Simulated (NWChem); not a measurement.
# ZnH₂S: single-point calculation

- system: ZnH₂S
- method: revPBE/cc-pVDZ, RKS (NWChem 7.3.0)

The run did not end well.

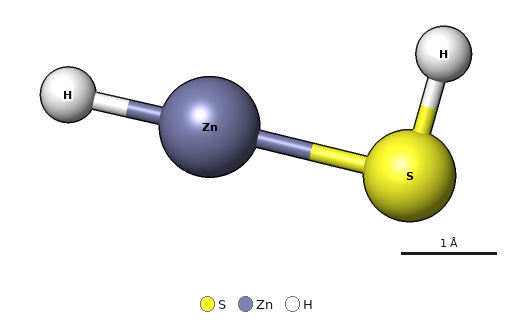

*The structure as given in the input (ball-and-stick view, seen on its broad side). Sticks mark near contacts.*

**Input**
```
start h2szn
memory 2200 mb
charge 0

geometry units au noautosym nocenter noautoz
S   -0.17536658  -2.74713266   0.59333621
Zn  -0.66990791   1.09354671  -0.76896735
H    1.89955270  -2.13488029   1.92727498
H   -1.05427820   3.78848514  -1.75162494
end

basis spherical bse
* library cc-pVDZ
end

dft
xc revpbe cpbe96
grid fine
convergence energy 1e-08
maxiter 100
mulliken
print low
end

task dft energy
```

Command:
```bash
nwchem h2szn.nw > h2szn.out
```

**What the program printed**
```
Northwest Computational Chemistry Package (NWChem) 7.3.0
             --------------------------------------------------------

           Job information
           ---------------

    nwchem branch   = 7.3.0
    use scalapack   = T
    input           = h2szn.nw
    prefix          = h2szn.
    data base       = ./h2szn.db
    status          = startup
    nproc           =        1

           Memory information
           ------------------

    heap     =     72089594 doubles =      550.0 Mbytes
    stack    =     72089599 doubles =      550.0 Mbytes
    global   =    144179200 doubles =     1100.0 Mbytes (distinct from heap & stack)
    total    =    288358393 doubles =     2200.0 Mbytes
    verify   = yes
    hardfail = no

           Directory information
           ---------------------

  0 permanent = .
  0 scratch   = .

                                NWChem Input Module
                                -------------------

                             Geometry "geometry" -> ""
                             -------------------------

 Output coordinates in a.u. (scale by  1.000000000 to convert to a.u.)

  No.       Tag          Charge          X              Y              Z
 ---- ---------------- ---------- -------------- -------------- --------------
    1 S                   16.0000    -0.17536658    -2.74713266     0.59333621
    2 Zn                  30.0000    -0.66990791     1.09354671    -0.76896735
    3 H                    1.0000     1.89955270    -2.13488029     1.92727498
    4 H                    1.0000    -1.05427820     3.78848514    -1.75162494

      Atomic Mass
      -----------

      S                 31.972070
      Zn                63.929100
      H                  1.007825

 Effective nuclear repulsion energy (a.u.)     142.0954568670

            Nuclear Dipole moment (a.u.)
            ----------------------------
        X                 Y               Z
 ---------------- ---------------- ----------------
   -22.0578280800    -9.4941164100   -13.3999911000

            XYZ format geometry
            -------------------
     4
 geometry
 S                    -0.09280000    -1.45372010     0.31398002
 Zn                   -0.35450002     0.57868004    -0.40692003
 H                     1.00520007    -1.12973008     1.01987007
 H                    -0.55790004     2.00478014    -0.92692007

 ==============================================================================
                                internuclear distances
 ------------------------------------------------------------------------------
       center one      |      center two      | atomic units |       a.u.
 ------------------------------------------------------------------------------
    2 Zn               |   1 S                |     4.10503  |     4.10503
    3 H                |   1 S                |     2.54156  |     2.54156
    4 H                |   2 Zn               |     2.89414  |     2.89414
 ------------------------------------------------------------------------------
                         number of included internuclear distances:          3
 ==============================================================================

 ==============================================================================
                                 internuclear angles
 ------------------------------------------------------------------------------
        center 1       |       center 2       |       center 3       |  degrees
 ------------------------------------------------------------------------------
    2 Zn               |   1 S                |   3 H                |    92.70
    1 S                |   2 Zn               |   4 H                |   179.13
 ------------------------------------------------------------------------------
                            number of included internuclear angles:          2
 ==============================================================================

 Summary of "ao basis" -> "" (spherical)
 ------------------------------------------------------------------------------
       Tag                 Description            Shells   Functions and Types
 ---------------- ------------------------------  ------  ---------------------
 *                          cc-pVDZ                   on all atoms

  pbe96 is a nonlocal functional; adding pw91lda local functional.

                                 NWChem DFT Module
                                 -----------------

                      Basis "ao basis" -> "ao basis" (spherical)
                      -----
  [basis functions not shown]

 Summary of "ao basis" -> "ao basis" (spherical)
 ------------------------------------------------------------------------------
       Tag                 Description            Shells   Functions and Types
 ---------------- ------------------------------  ------  ---------------------
 S                          cc-pVDZ                  8       18   4s3p1d
 Zn                         cc-pVDZ                 15       43   6s5p3d1f
 H                          cc-pVDZ                  3        5   2s1p

  Caching 1-el integrals
   Time after variat. SCF:     58.9

     ---------------------------------------------
      Total Density - Mulliken Population Analysis
     ---------------------------------------------

    Atom       Charge   Shell Charges
 -----------   ------   -------------------------------------------------------
    1 S   16    16.67   2.00  2.01  0.93  0.88  6.00  2.48  2.33  0.03
    2 Zn  30    29.39   2.00  2.00  2.00  0.00  0.94  0.11  6.00  6.00  0.17  0.11  0.07  9.54 -0.00  0.46  0.00
    3 H    1     0.79   0.57  0.18  0.03
    4 H    1     1.15   0.65  0.49  0.01
   Time prior to 1st pass:     58.9

           Memory utilization after 1st SCF pass:
           Heap Space remaining (MW):       36.87            36868042
          Stack Space remaining (MW):       72.09            72089076

   convergence    iter        energy       DeltaE   RMS-Dens  Diis-err    time
 ---------------- ----- ----------------- --------- --------- ---------  ------
 d= 0,ls=0.0,diis     1  -2178.6045517747 -2.32D+03  1.38D-02  4.86D-01    90.4
```

**What the run reported**

```tsv
quantity	value
outcome	stopped at the time limit
hardware	1 thread of Intel Xeon @ 2.90GHz (Ice Lake), 16 GiB of memory available, shared host
wall time	2 min
peak memory	0.16 GiB
```

**Diagnosis**

The run was cut off by its time limit, so the output is incomplete.
